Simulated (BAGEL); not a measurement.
# HF/STO-3G (density fitting with qzvpp-jkfit) run of CH4O2Si (SMILES CO[Si]O)

Aim: the energy change on altering one bond length of CH4O2Si at HF/STO-3G (density fitting with qzvpp-jkfit), from 2 runs. 

Program for the calculation: BAGEL 1.2.2.

22 further runs of the same task are left out: 22 set aside as unsound or not needed.

**1. Starting point**

CH4O2Si has 8 atoms, charge 0, and is taken as a singlet. As SMILES, `CO[Si]O`. Geometry: relaxed at PBE0-D4/def2-TZVP. This is one conformer, not always the lowest.

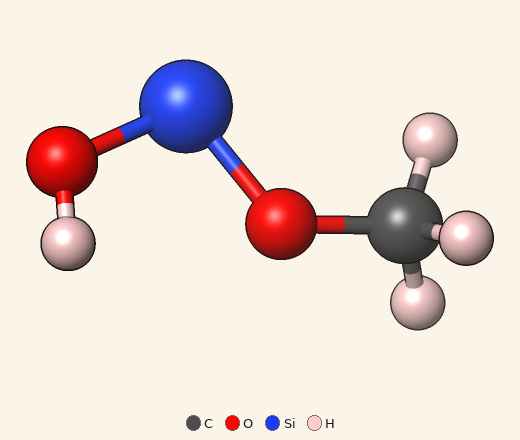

Viewed from a chosen angle; carbon dark grey, oxygen red, silicon blue, hydrogen pink.

**2. A single-point energy at HF/STO-3G (density fitting with qzvpp-jkfit)**

input.json reads:

```json
{ "bagel": [

{
  "title": "molecule",
  "basis": "sto-3g",
  "df_basis": "qzvpp-jkfit",
  "angstrom": true,
  "geometry": [
    { "atom": "C", "xyz": [   -0.595700,    1.128900,   -0.241700 ] },
    { "atom": "O", "xyz": [    0.002900,   -0.148600,   -0.216100 ] },
    { "atom": "Si", "xyz": [    0.765000,   -0.787100,    1.109800 ] },
    { "atom": "O", "xyz": [    1.218200,   -2.241000,    0.490500 ] },
    { "atom": "H", "xyz": [   -0.124000,    1.736300,   -1.017400 ] },
    { "atom": "H", "xyz": [   -0.496000,    1.649400,    0.718400 ] },
    { "atom": "H", "xyz": [   -1.658300,    1.028200,   -0.474300 ] },
    { "atom": "H", "xyz": [    0.980000,   -2.423400,   -0.425000 ] }
  ]
},
{
  "title": "hf"
},
{
  "title": "print",
  "file": "orbitals.molden",
  "orbitals": true
}

]}
```

Run with:

```bash
$ BAGEL_NUM_THREADS=1 BAGEL input.json > input.out
```

Log:

```text
* using 1 threads per process

  ===============================================================
  ===============================================================

  *** Geometry ***

  { "atom" : "C", "xyz" : [     -1.125710,      2.133312,     -0.456747 ] },
  { "atom" : "O", "xyz" : [      0.005480,     -0.280813,     -0.408370 ] },
  { "atom" : "Si", "xyz" : [      1.445640,     -1.487403,      2.097218 ] },
  { "atom" : "O", "xyz" : [      2.302064,     -4.234876,      0.926911 ] },
  { "atom" : "H", "xyz" : [     -0.234326,      3.281131,     -1.922607 ] },
  { "atom" : "H", "xyz" : [     -0.937304,      3.116914,      1.357579 ] },
  { "atom" : "H", "xyz" : [     -3.133733,      1.943016,     -0.896297 ] },
  { "atom" : "H", "xyz" : [      1.851932,     -4.579562,     -0.803134 ] },

  Number of auxiliary basis functions:      429

  Since a DF basis is specified, we compute 2- and 3-index integrals:
    o Being stored without compression. Storage requirement is 0.003 GB

  Number of basis functions:       28
  Number of electrons      :       40

    * METHOD: MOLECULE                             0.14

  *** RHF ***

  === Nuclear Repulsion ===
   162.3873305719

      * DIIS with orbital gradients will be used.

  === RHF iteration (sto-3g) ===
      0       -472.93977569          0.01904186           0.02
      1       -473.02135545          0.00663432           0.02
      2       -473.03078240          0.00096368           0.02
      3       -473.03118072          0.00015049           0.01
      4       -473.03119290          0.00006083           0.01
      5       -473.03119508          0.00001409           0.01
      6       -473.03119518          0.00000396           0.02
      7       -473.03119518          0.00000131           0.01
      8       -473.03119518          0.00000026           0.02
      9       -473.03119518          0.00000007           0.02
     10       -473.03119518          0.00000002           0.02
     11       -473.03119518          0.00000001           0.02
    * SCF iteration converged.

    * Permanent dipole moment:
           (    0.229393,    -0.426715,     0.092348) a.u.

    * METHOD: HF                                   0.27

    * METHOD: PRINT                                0.00

  ===============================================================
```

Wall time 0.69 s (1 thread of Intel Xeon Platinum 8488C (Sapphire Rapids), shared host).

**3. The distorted shape, same level**

hf.json reads:

```json
{ "bagel": [

{
  "title": "molecule",
  "basis": "sto-3g",
  "df_basis": "qzvpp-jkfit",
  "angstrom": true,
  "geometry": [
    { "atom": "C", "xyz": [      -0.737207,       0.946683,      -0.008994 ] },
    { "atom": "O", "xyz": [      -0.138607,      -0.330817,       0.016606 ] },
    { "atom": "Si", "xyz": [       0.623493,      -0.969317,       1.342506 ] },
    { "atom": "O", "xyz": [       1.076693,      -2.423217,       0.723206 ] },
    { "atom": "H", "xyz": [      -0.124000,       1.736300,      -1.017400 ] },
    { "atom": "H", "xyz": [      -0.637507,       1.467183,       0.951106 ] },
    { "atom": "H", "xyz": [      -1.799807,       0.845983,      -0.241594 ] },
    { "atom": "H", "xyz": [       0.838493,      -2.605617,      -0.192294 ] }
  ]
},

{ "title": "hf" },

{ "title": "print", "file": "orbitals.molden", "orbitals": true }

]}
```

Run with:

```bash
$ BAGEL_NUM_THREADS=1 BAGEL hf.json > hf.out
```

Log:

```text
* using 1 threads per process

  ===============================================================
  ===============================================================

  *** Geometry ***

  { "atom" : "C", "xyz" : [     -1.393119,      1.788972,     -0.016996 ] },
  { "atom" : "O", "xyz" : [     -0.261929,     -0.625154,      0.031381 ] },
  { "atom" : "Si", "xyz" : [      1.178231,     -1.831744,      2.536969 ] },
  { "atom" : "O", "xyz" : [      2.034655,     -4.579216,      1.366661 ] },
  { "atom" : "H", "xyz" : [     -0.234326,      3.281131,     -1.922607 ] },
  { "atom" : "H", "xyz" : [     -1.204714,      2.772574,      1.797330 ] },
  { "atom" : "H", "xyz" : [     -3.401142,      1.598676,     -0.456546 ] },
  { "atom" : "H", "xyz" : [      1.584522,     -4.923903,     -0.363383 ] },

  Number of auxiliary basis functions:      429

  Since a DF basis is specified, we compute 2- and 3-index integrals:
    o Being stored without compression. Storage requirement is 0.003 GB

  Number of basis functions:       28
  Number of electrons      :       40

    * METHOD: MOLECULE                             0.23

  *** RHF ***

  === Nuclear Repulsion ===
   161.2113007032

      * DIIS with orbital gradients will be used.

  === RHF iteration (sto-3g) ===
      0       -472.88199498          0.01954481           0.02
      1       -472.96597050          0.00704451           0.02
      2       -472.97643298          0.00104483           0.02
      3       -472.97690413          0.00015374           0.02
      4       -472.97691747          0.00005730           0.02
      5       -472.97691931          0.00001288           0.02
      6       -472.97691940          0.00000369           0.02
      7       -472.97691940          0.00000125           0.02
      8       -472.97691940          0.00000031           0.02
      9       -472.97691940          0.00000009           0.02
     10       -472.97691940          0.00000003           0.02
     11       -472.97691940          0.00000001           0.02
    * SCF iteration converged.

    * Permanent dipole moment:
           (    0.240488,    -0.344962,     0.024499) a.u.

    * METHOD: HF                                   0.40

    * METHOD: PRINT                                0.00

  ===============================================================
```

Wall time 0.95 s (1 thread of Intel Xeon Platinum 8488C (Sapphire Rapids), shared host).

**4. What came out**

At HF/STO-3G (density fitting with qzvpp-jkfit):

```
                                                         quantity          value
                                        first shape: total energy  -473.03120 Eh
                                       first shape: dipole moment         1.25 D
                                         first shape: HOMO energy       -6.48 eV
                                         first shape: LUMO energy        7.50 eV
                                       first shape: HOMO–LUMO gap       13.98 eV
                                    distorted shape: total energy  -472.97692 Eh
                                   distorted shape: dipole moment         1.07 D
                                     distorted shape: HOMO energy       -6.56 eV
                                     distorted shape: LUMO energy        7.39 eV
                                   distorted shape: HOMO–LUMO gap       13.95 eV
energy change with the C1–H5 bond stretched from 1.092 to 1.420 Å       1.477 eV
```

In words: With the C1–H5 bond stretched from 1.092 to 1.420 Å the energy rises by 1.48 eV (143 kJ/mol). The first shape isn't relaxed at this level, so the change isn't measured from a minimum. The minimal basis adds a large error of its own.
